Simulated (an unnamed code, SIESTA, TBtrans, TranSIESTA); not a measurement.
# Green-function transport: two Cu(100) faces with their outer planes 4.4 Å apart

A study of how the conductance of two Cu(100) faces with their outer planes 4.4 Å apart changes with the level of theory. The current runs along the third cell vector; the first and last atoms are layers of the leads.

Calculated with SIESTA 5.4.2, TranSIESTA 5.4.2, TBtrans 5.4.2 and the unnamed code; PBE, numerical atomic orbitals (DZP), PseudoDojo norm-conserving files converted to PSML; other levels are named step by step, in the first sound run; inputs show where later runs differ.

In doubt: a PseudoDojo file used here is known to give poor structures and forces, which bears on pressures, cells, forces and phonons.

### 1. The structure

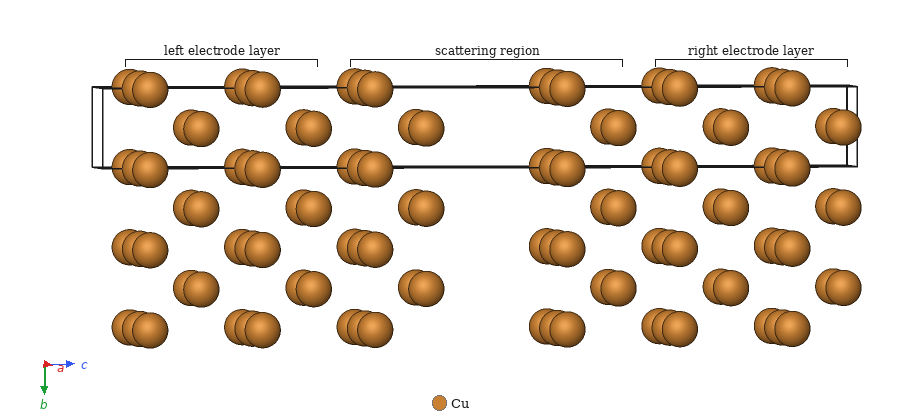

The starting structure, seen from the side, with the c axis across the page (copper orange). 2×3×1 cells are drawn. Some periodic images of atoms are drawn too.

The cell holds 12 atoms: 12 Cu. Cell: a = 2.574 Å, b = 2.574 Å, c = 24.420 Å, α = 90.0°, β = 90.0°, γ = 90.0°. Regions: left electrode layer, 4 atoms (4 Cu); scattering region, 4 atoms (4 Cu); right electrode layer, 4 atoms (4 Cu). The structure's axis is c.

Coordinates:

```xyz
12
Lattice="2.5739 0.0000 0.0000 0.0000 2.5739 0.0000 0.0000 0.0000 24.4200" Properties=species:S:1:pos:R:3 pbc="T T T"
Cu    0.0000    0.0000    0.9100
Cu    1.2869    1.2869    2.7300
Cu    0.0000    0.0000    4.5500
Cu    1.2869    1.2869    6.3700
Cu    0.0000    0.0000    8.1900
Cu    1.2869    1.2869   10.0100
Cu    0.0000    0.0000   14.4100
Cu    1.2869    1.2869   16.2300
Cu    0.0000    0.0000   18.0500
Cu    1.2869    1.2869   19.8700
Cu    0.0000    0.0000   21.6900
Cu    1.2869    1.2869   23.5100
```

### 2. The electrode

The half-infinite leads enter through self-energies, which come from the Hamiltonian of one bulk principal layer. This run also gives the lead's Fermi level, to which the junction is matched.

File ELEC.fdf:

```
SystemLabel ELEC
NumberOfAtoms 4
NumberOfSpecies 1
%block ChemicalSpeciesLabel
  1 29 Cu
%endblock ChemicalSpeciesLabel
LatticeConstant 1.0 Ang
%block LatticeVectors
  2.573869 0.000000 0.000000
  0.000000 2.573869 0.000000
  0.000000 0.000000 7.280000
%endblock LatticeVectors
AtomicCoordinatesFormat Ang
%block AtomicCoordinatesAndAtomicSpecies
  0.000000 0.000000 0.910000 1
  1.286934 1.286934 2.730000 1
  0.000000 0.000000 4.550000 1
  1.286934 1.286934 6.370000 1
%endblock AtomicCoordinatesAndAtomicSpecies
XC.Functional GGA
XC.Authors PBE
PAO.BasisSize DZP
PAO.EnergyShift 0.01 Ry
PAO.SplitNorm 0.15
Mesh.Cutoff 300 Ry
ElectronicTemperature 300 K
Spin non-polarized
MaxSCFIterations 200
SCF.MustConverge true
SCF.DM.Tolerance 0.0001
SCF.H.Tolerance 0.001 eV
SCF.Mixer.Method Pulay
SCF.Mixer.Weight 0.05
SCF.Mixer.History 10
WriteMullikenPop 1
%block kgrid.MonkhorstPack
  10 0 0 0.0
  0 10 0 0.0
  0 0 14 0.0
%endblock kgrid.MonkhorstPack
Diag.ParallelOverK true
TS.HS.Save true
TS.DE.Save true
```

Run with:

```bash
OMP_NUM_THREADS=1 mpirun -n 4 siesta ELEC.fdf > dzp.lead.out
```

The program printed:

```text
[set-up: chosen lines alone; mixer, timer, moment and ruler lines and repeats of a warning are left out throughout]
                           *  WELCOME TO SIESTA  *
reinit: Reading from file ELEC.fdf
reinit: System Label: ELEC
Semicore shell(s) with  8 electrons included in the valence for Cu
%block PAO.Basis                 # Define Basis set
# WARNING: This information might be incomplete!
Cu                    5                    # Species label, number of l-shells
 n=3   0   1                         # n, l, Nzeta
   2.152
   1.000
 n=4   0   2                         # n, l, Nzeta
   6.292      4.520
   1.000      1.000
 n=3   1   1                         # n, l, Nzeta
   2.384
   1.000
 n=4   1   1                         # n, l, Nzeta
   6.292
   1.000
 n=3   2   2                         # n, l, Nzeta
   4.057      2.474
   1.000      1.000
%endblock PAO.Basis
siesta: System type = bulk
initatomlists: Number of atoms, orbitals, and projectors:      4    76    72
redata: Spin configuration                          = none
redata: Mesh Cutoff                                 =   300.0000 Ry
redata: Max. number of SCF Iter                     =      200
Total number of electrons:    76.000000
siesta: k-grid: Number of k-points = 760
Attempting to read DM from file... Failed...
InitMesh: MESH = 30 x 30 x 80 = 72000
InitMesh: Mesh cutoff (required, used) =   300.000   333.748 Ry
[...]
iscf     Eharris(eV)        E_KS(eV)     FreeEng(eV)     dDmax    Ef(eV) dHmax(eV)
   scf:    1   -20458.985975   -20577.881684   -20577.889031  1.854233  3.746215 26.729476
   scf:    2   -20609.999254   -20594.457319   -20594.463731  0.359554  2.907721 22.420619
   scf:    3   -20644.184791   -20633.299508   -20633.303288  1.246289 -0.864593  0.222899
   scf:    4   -20633.321980   -20633.315168   -20633.318667  0.021478 -0.843654  0.258541
   scf:    5   -20633.312623   -20633.315397   -20633.318453  0.063152 -1.021908  0.202466
   scf:    6   -20633.315835   -20633.317989   -20633.321315  0.023539 -1.014779  0.039898
   scf:    7   -20633.319214   -20633.318678   -20633.321918  0.012636 -1.051118  0.033907
   scf:    8   -20633.318837   -20633.318789   -20633.322004  0.001170 -1.045902  0.001634
mix: Pulay -- inversion failed, > SVD [rank/size] 4 / 7
   scf:    9   -20633.318787   -20633.318788   -20633.322004  0.000047 -1.046110  0.000215
SCF Convergence by DM+H criterion
max |DM_out - DM_in|         :     0.0000472972
max |H_out - H_in|      (eV) :     0.0002151429
SCF cycle converged after 9 iterations
[...]
siesta: E_KS(eV) =           -20633.3188
[...]
Max    0.000013    constrained
[...]
siesta: Final energy (eV):
siesta:  Band Struct. =   -2792.909700
siesta:       Kinetic =    9460.147898
siesta:       Hartree =    6201.588269
siesta:         Edftu =       0.000000
siesta:       Eso     =       0.000000
siesta:    Ext. field =       0.000000
siesta:         Exch. =   -2409.181271
siesta:         Corr. =    -127.742718
siesta:     Bulk bias =       0.000000
siesta:   Exch.-corr. =   -2536.923989
siesta:  Ion-electron =  -22032.930295
siesta:       Ion-ion =  -11725.200672
siesta:       Ekinion =       0.000000
siesta: D3 dispersion =       0.000000
siesta:         Total =  -20633.318788
siesta:         Fermi =      -1.046110
[...]
WARNING: BASIS_ENTHALPY and BASIS_HARRIS_ENTHALPY files are deprecated. They will be removed in future releases.
[...]
Mulliken Atomic Populations:
Atom #   charge [q] valence [e]  Species
     1    -0.000001   19.000001  Cu
     2     0.000001   18.999999  Cu
     3    -0.000001   19.000001  Cu
     4     0.000001   18.999999  Cu
--------------------
 Total     0.000000
[...]
Job completed
Job completed
```

The job ended after 9.7 s (4 MPI ranks of Arm Neoverse V2, shared host; peak memory 0.65 GiB).

This step gave:

* free energy: -20633.3220 eV
* Fermi energy: -1.046 eV
* orbitals: 76
* largest coupling past the next principal layer: 0 eV

SIESTA lists orbital radii in bohr. The longest on the lead's atoms, 6.29 bohr, is 3.33 Å, so two such orbitals overlap up to 6.66 Å; the nearest atoms of layers two apart are 9.28 Å apart. The projectors of the pseudopotentials let the Hamiltonian reach a little farther than the overlap.

A principal layer may touch only the next one. The stored Hamiltonian has no element past the next layer.

### 3. Self-consistent junction, 0 V, case PBE, DZP

This step: PBE, numerical atomic orbitals (DZP), PseudoDojo norm-conserving files converted to PSML; open system by non-equilibrium Green functions (TranSIESTA 5.4.2).

Now the junction itself. A periodic cycle gives a start, then the density is found from Green functions with open boundaries, summed on a complex contour that starts below the deepest valence shell.

File DEV.fdf:

```
SystemLabel DEV
NumberOfAtoms 12
NumberOfSpecies 1
%block ChemicalSpeciesLabel
  1 29 Cu
%endblock ChemicalSpeciesLabel
LatticeConstant 1.0 Ang
%block LatticeVectors
  2.573869 0.000000 0.000000
  0.000000 2.573869 0.000000
  0.000000 0.000000 24.420000
%endblock LatticeVectors
AtomicCoordinatesFormat Ang
%block AtomicCoordinatesAndAtomicSpecies
  0.000000 0.000000 0.910000 1
  1.286934 1.286934 2.730000 1
  0.000000 0.000000 4.550000 1
  1.286934 1.286934 6.370000 1
  0.000000 0.000000 8.190000 1
  1.286934 1.286934 10.010000 1
  0.000000 0.000000 14.410000 1
  1.286934 1.286934 16.230000 1
  0.000000 0.000000 18.050000 1
  1.286934 1.286934 19.870000 1
  0.000000 0.000000 21.690000 1
  1.286934 1.286934 23.510000 1
%endblock AtomicCoordinatesAndAtomicSpecies
XC.Functional GGA
XC.Authors PBE
PAO.BasisSize DZP
PAO.EnergyShift 0.01 Ry
PAO.SplitNorm 0.15
Mesh.Cutoff 300 Ry
ElectronicTemperature 300 K
Spin non-polarized
MaxSCFIterations 200
SCF.MustConverge true
SCF.DM.Tolerance 0.002
SCF.H.Tolerance 0.03 eV
TS.SCF.DM.Tolerance 0.0001
TS.SCF.H.Tolerance 2.205e-04 Ry
SCF.Mixer.Method Pulay
SCF.Mixer.Weight 0.05
SCF.Mixer.History 10
WriteMullikenPop 1
%block kgrid.MonkhorstPack
  10 0 0 0.0
  0 10 0 0.0
  0 0 2 0.0
%endblock kgrid.MonkhorstPack
%block TS.Elecs
  Left
  Right
%endblock TS.Elecs
%block TS.Elec.Left
  HS ELEC.TSHS
  DM-init bulk
  chemical-potential Left
  semi-inf-direction -A3
  electrode-position 1
  bulk true
  Eta 0.0001 eV
  Out-of-core false
  tbt.Out-of-core false
%endblock TS.Elec.Left
%block TS.Elec.Right
  HS ELEC.TSHS
  DM-init bulk
  chemical-potential Right
  semi-inf-direction +A3
  electrode-position end -1
  bulk true
  Eta 0.0001 eV
  Out-of-core false
  tbt.Out-of-core false
%endblock TS.Elec.Right
%block TS.ChemPots
  Left
  Right
%endblock TS.ChemPots
%block TS.ChemPot.Left
  mu V/2
  contour.eq
    begin
      C-Left
      T-Left
    end
%endblock TS.ChemPot.Left
%block TS.Contour.C-Left
  part circle
  from -130.0 eV + V/2 to -10 kT + V/2
  points 40
  method g-legendre
%endblock TS.Contour.C-Left
%block TS.Contour.T-Left
  part tail
  from prev to inf
  points 10
  method g-fermi
%endblock TS.Contour.T-Left
%block TS.ChemPot.Right
  mu -V/2
  contour.eq
    begin
      C-Right
      T-Right
    end
%endblock TS.ChemPot.Right
%block TS.Contour.C-Right
  part circle
  from -130.0 eV - V/2 to -10 kT - V/2
  points 40
  method g-legendre
%endblock TS.Contour.C-Right
%block TS.Contour.T-Right
  part tail
  from prev to inf
  points 10
  method g-fermi
%endblock TS.Contour.T-Right
TS.Elecs.Neglect.Principal true
TS.Contours.Eq.Pole 2.5 eV
%block TS.Contours.nEq
  neq
%endblock TS.Contours.nEq
%block TS.Contour.nEq.neq
  part line
  from -|V|/2 - 5 kT to |V|/2 + 5 kT
  delta 0.02 eV
  method mid-rule
%endblock TS.Contour.nEq.neq
Diag.ParallelOverK true
SaveElectrostaticPotential true
DM.UseSaveDM true
SolutionMethod transiesta
TS.Voltage 0 eV
TS.SCF.dQ.Converge false
TS.Contours.nEq.Eta 0.005 eV
```

Run with:

```bash
OMP_NUM_THREADS=1 mpirun -n 4 siesta DEV.fdf > dzp.scf0.out
```

The program printed:

```text
[set-up: chosen lines alone; mixer, timer, moment and ruler lines and repeats of a warning are left out throughout]
                           *  WELCOME TO SIESTA  *
reinit: Reading from file DEV.fdf
reinit: System Label: DEV
Semicore shell(s) with  8 electrons included in the valence for Cu
# WARNING: This information might be incomplete!
siesta: System type = bulk
initatomlists: Number of atoms, orbitals, and projectors:     12   228   216
redata: Spin configuration                          = none
redata: Mesh Cutoff                                 =   300.0000 Ry
redata: Max. number of SCF Iter                     =      200
Total number of electrons:   228.000000
siesta: k-grid: Number of k-points = 116
Electrode: Left has very few k-points in the semi-infinite direction, at least 20 is recommended.
ts: Voltage                                         =    0.0000 Volts
ts: Electronic temperature                          =  300.000000 K
ts: Solution method                                 =    BTD
ts:           >> Electrodes <<
ts: >> Left
ts:   Semi-infinite direction for electrode         = negative wrt. E3
ts:   Chemical shift                                =    0.000000 eV
ts:   Electronic temperature                        =  300.000000 K
ts:   Bulk H, S in electrode region                 =    T
ts: >> Right
ts:   Semi-infinite direction for electrode         = positive wrt. E3
ts:   Chemical shift                                =    0.000000 eV
ts:   Electronic temperature                        =  300.000000 K
ts:   Bulk H, S in electrode region                 =    T
ts:            >> Residual contour <<
ts:    Number of poles                              =   16
ts:          >> Equilibrium contour <<
 Left principal cell is perfect!
 Right principal cell is perfect!
Attempting to read DM, EDM from TSDE file... Failed...
Attempting to read DM from file... Failed...
transiesta: Initialization run using siesta
InitMesh: MESH = 30 x 30 x 256 = 230400
InitMesh: Mesh cutoff (required, used) =   300.000   303.732 Ry
[...]
iscf     Eharris(eV)        E_KS(eV)     FreeEng(eV)     dDmax    Ef(eV) dHmax(eV)
   scf:    1   -61074.525633   -61633.089856   -61633.108852  3.145223  3.565918101.481304
   scf:    2   -54950.248665   -59686.348808   -59686.369056  1.848227  6.299027717.972004
   scf:    3   -62470.074024   -61537.835523   -61537.883290  1.085257  3.359246260.060455
   scf:    4   -61601.931277   -61571.675950   -61571.723563  0.155212  3.006272245.965236
   scf:    5   -61213.457304   -61732.171649   -61732.192982  1.381611 -1.841183170.672650
   scf:    6   -61583.442382   -61661.508406   -61661.530371  0.096973 -2.058271206.760322
   scf:    7   -61611.704575   -61636.922008   -61636.946438  0.013752 -2.038687217.167809
   scf:    8   -61966.160652   -61879.843848   -61879.853469  0.370706 -2.313239 58.589497
   scf:    9   -61861.731336   -61887.123923   -61887.133636  0.070633 -1.339975 32.055913
   scf:   10   -61886.532091   -61886.830819   -61886.840481  0.001302 -1.320876 32.709903
   scf:   11   -61879.993195   -61883.767322   -61883.776679  0.024237 -1.176661 40.735327
   scf:   12   -61872.316755   -61878.534430   -61878.545684  0.031673 -0.994001 50.053482
   scf:   13   -61804.538282   -61852.047286   -61852.056852  0.223772  0.419061 97.411809
   scf:   14   -61866.144877   -61859.728838   -61859.738270  0.047398  0.017952 89.484276
   scf:   15   -61910.867325   -61893.418721   -61893.431033  0.137699 -1.484427 29.457895
   scf:   16   -61891.315105   -61892.416841   -61892.428687  0.012507 -1.407089 33.301536
   scf:   17   -61898.926878   -61897.802378   -61897.813369  0.066884 -1.669480  6.945600
   scf:   18   -61892.473526   -61896.481731   -61896.490727  0.013797 -2.092519 20.947930
   scf:   19   -61894.707394   -61895.635222   -61895.644157  0.003952 -2.110220 25.090790
   scf:   20   -61897.959351   -61898.257156   -61898.266853  0.019146 -1.987705  1.546905
   scf:   21   -61892.971936   -61896.575643   -61896.584441  0.015453 -2.088565 20.367618
   scf:   22   -61897.915353   -61898.285146   -61898.294553  0.017074 -1.942697  2.264683
   scf:   23   -61898.020037   -61898.175973   -61898.185520  0.004967 -1.903002  5.598254
   scf:   24   -61898.351118   -61898.292769   -61898.302214  0.004833 -1.952200  1.817562
[... further lines left out ...]
ts-q:    75.722    75.651     0.282    75.651     0.276 -0.699E-01
ts-scf:    6   -73548.927498   -73549.739796   -73549.739796  0.015022 -2.018409  1.972559
ts-q:    75.739    75.651     0.300    75.651     0.300 -0.916E-02
ts-scf:    7   -73551.230591   -73550.470092   -73550.470092  0.008212 -2.018409  0.212725
ts-q:    75.759    75.651     0.322    75.651     0.325  0.568E-01
ts-scf:    8   -73552.532270   -73551.517827   -73551.517827  0.007709 -2.018409  1.653708
ts-q:    75.708    75.651     0.272    75.651     0.264 -0.105E+00
ts-scf:    9   -73547.368217   -73549.681391   -73549.681391  0.021656 -2.018409  2.962406
ts-q:    75.744    75.651     0.312    75.651     0.314  0.212E-01
ts-scf:   10   -73552.555506   -73551.131748   -73551.131748  0.016968 -2.018409  0.619088
ts-q:    75.743    75.651     0.307    75.651     0.308  0.903E-02
ts-scf:   11   -73550.777537   -73550.958192   -73550.958192  0.002462 -2.018409  0.301342
ts-q:    75.741    75.651     0.305    75.651     0.305  0.227E-02
ts-scf:   12   -73550.717044   -73550.839789   -73550.839789  0.000836 -2.018409  0.111538
ts-q:    75.740    75.651     0.303    75.651     0.303 -0.298E-02
ts-scf:   13   -73550.752674   -73550.798092   -73550.798092  0.000806 -2.018409  0.045657
ts-q:    75.740    75.651     0.304    75.651     0.303 -0.229E-02
ts-scf:   14   -73550.819596   -73550.808615   -73550.808615  0.000163 -2.018409  0.023524
ts-q:    75.740    75.651     0.304    75.651     0.304 -0.157E-02
ts-scf:   15   -73550.822563   -73550.815348   -73550.815348  0.000146 -2.018409  0.002055
ts-q:    75.740    75.651     0.304    75.651     0.304 -0.140E-02
ts-scf:   16   -73550.819714   -73550.817476   -73550.817476  0.000038 -2.018409  0.003313
ts-q:    75.740    75.651     0.304    75.651     0.304 -0.153E-02
ts-scf:   17   -73550.814093   -73550.815827   -73550.815827  0.000035 -2.018409  0.000844
SCF Convergence by DM+H criterion
max |DM_out - DM_in|         :     0.0000354293
max |H_out - H_in|      (eV) :     0.0008436258
     Q(TS) - Q(dev)          :    -0.0015307432
SCF cycle converged after 17 iterations
[...]
siesta: E_KS(eV) =           -61898.2863
[...]
Max    0.321909    constrained
[...]
Max    0.175716    constrained
[...]
transiesta: Charge distribution, target =    228.00000
Total charge                  [Q]  :    227.99847
Device                        [D]  :     75.73984
Left                          [E1] :    75.65103
Left                 / device [C1] :     0.30380
Right                         [E2] :    75.65103
Right                / device [C2] :     0.30380
Other                         [O]  :      0.34897
Excess charge                [dQ]  : -1.53074E-03
[...]
siesta: Final energy (eV):
siesta:  Band Struct. =   -8582.949849
siesta:       Kinetic =   28391.681741
siesta:       Hartree =   35120.443769
siesta:         Edftu =       0.000000
siesta:       Eso     =       0.000000
siesta:    Ext. field =       0.000000
siesta:         Exch. =   -7227.742800
siesta:         Corr. =    -382.365835
siesta:     Bulk bias =       0.000000
siesta:   Exch.-corr. =   -7610.108635
siesta:  Ion-electron =  -99346.724993
siesta:       Ion-ion =  -18453.578179
siesta:       Ekinion =       0.000000
siesta: D3 dispersion =       0.000000
siesta:         Total =  -61898.286297
ts:         E-dN  =       0.000000
ts:     Band Stru =   -2843.316331
ts:       Kinetic =    9475.368667
ts:      Ion-elec =  -92082.941450
ts:         Total =  -73550.815827
siesta:         Fermi =      -2.018409
siesta: Atomic forces (eV/Ang):
siesta:      1   -0.000000   -0.000000    0.002231
siesta:      2    0.000001    0.000001    0.007280
siesta:      3   -0.000000   -0.000000    0.005502
siesta:      4    0.000001    0.000001    0.321909
siesta:      5   -0.000001   -0.000001    0.043488
siesta:      6    0.000004    0.000004   -0.175716
siesta:      7   -0.000000   -0.000000    0.175678
siesta:      8    0.000001    0.000001   -0.043571
siesta:      9   -0.000001   -0.000001   -0.321843
siesta:     10    0.000001    0.000001   -0.005483
siesta:     11   -0.000000   -0.000000   -0.007262
siesta:     12    0.000000    0.000000   -0.002213
siesta: ----------------------------------------
siesta:    Tot    0.000006    0.000006   -0.000001
[...]
WARNING: BASIS_ENTHALPY and BASIS_HARRIS_ENTHALPY files are deprecated. They will be removed in future releases.
[...]
Mulliken Atomic Populations:
Atom #   charge [q] valence [e]  Species
     1    -0.000001   19.000001  Cu
     2    -0.000006   19.000006  Cu
     3    -0.000595   19.000595  Cu
     4     0.023185   18.976815  Cu
     5    -0.202099   19.202099  Cu
     6     0.180278   18.819722  Cu
     7     0.180278   18.819722  Cu
     8    -0.202095   19.202095  Cu
     9     0.023185   18.976815  Cu
    10    -0.000592   19.000592  Cu
    11    -0.000008   19.000008  Cu
    12     0.000001   18.999999  Cu
--------------------
 Total     0.001531
[...]
Job completed
Job completed
```

Wall time 4.8 min (4 MPI ranks); peak memory 0.78 GiB.

Numbers from this step:

```yaml
orbitals: 228
excess_charge_of_the_open_region: -0.00153 e
```

The potential energy less E_F, planar mean oscillates, so the rows of the table below give means over windows of 1.81 Å about each position, cut where the curve ends. Its maxima inside the range that stand out by 2 % of the span (Å: eV): 1.8: -1.54, 3.6: -1.56, 5.4: -1.58, 7.2: -1.58, 9.1: -1.63, 12.2: 4.39, 15.4: -1.63, 17.2: -1.58, 19.0: -1.58, 20.8: -1.56, 22.6: -1.54. Its minima: 1.0: -21.1, 2.8: -21.2, 4.6: -21.2, 6.4: -21.3, 8.2: -21.4, 10.0: -21.3, 14.4: -21.3, 16.2: -21.4, 18.0: -21.3, 19.8: -21.2, 21.7: -21.2, 23.5: -21.1.

Electrostatic, planar mean. The potential energy less E_F, planar mean by z; means over each step:

```tsv
z (Å)	potential energy less E_F, planar mean (eV)
0.91	-9.76
2.71	-9.77
4.52	-9.78
6.33	-9.78
8.14	-9.83
9.95	-9.53
11.76	3.61
13.57	-3.98
15.38	-9.71
17.20	-9.69
19.00	-9.68
20.81	-9.67
22.62	-9.66
```

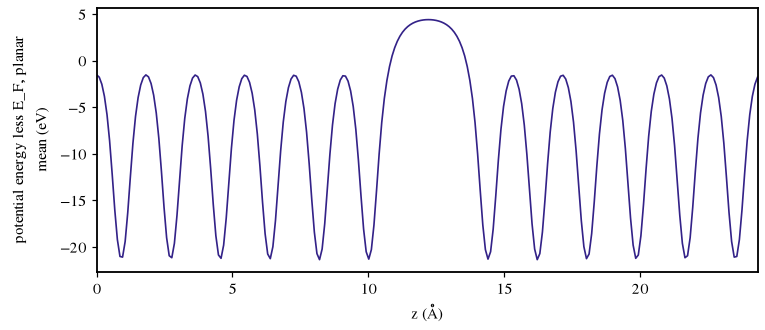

Potential energy less E_F, planar mean, plotted against z.

The open region is not held to a fixed charge; it ends 0.0015 electron under neutrality, which is small.

[end of part 1 of 4]

[Logs are printed without paths, hosts, clocks, repeated set-up lines and the standing remarks that a program may print on its own settings, such as how far it seeks lower states.]

[Hosts, paths, dates, database ids (printed as entryN), source tags and the programs' standing remarks are cut or masked in the printed files.]

[The hand estimate by Mott's formula is printed only where it lies within 25 % of the full integral.]
